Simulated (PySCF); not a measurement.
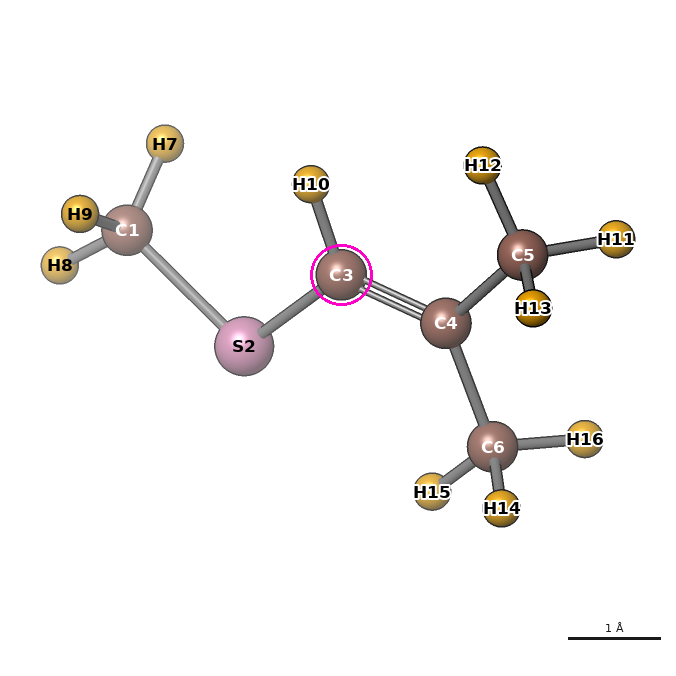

Orthographic view. Atoms fade into the background with distance from the viewer. The computed structure is the end point of a PBE0-D3(BJ)/def2-SVP optimisation. No frequency run is at hand to confirm it as a minimum.

Which atoms are bonded to the circled atom?

Answer. The circled atom is C3; it is bonded to S2, C4, H10.

Of S2 and C3, which is nearer the viewer?

Answer. C3; the bond to S2 points away from the viewer, so it looks shorter than its 1.76 Å.

Which atom is nearest the viewer?

Answer. H13, 2.4 Å in front of the mean position.

What is the shortest path along bonds from the circled atom to H16?

Answer. C3–C4–C6–H16, 3 bonds; through space the two are 3.22 Å apart.

The PBE0-D3(BJ)/def2-SVP geometry optimisation behind this (16 atoms in its input) took 36 s (wall time) on one thread (processor not recorded).
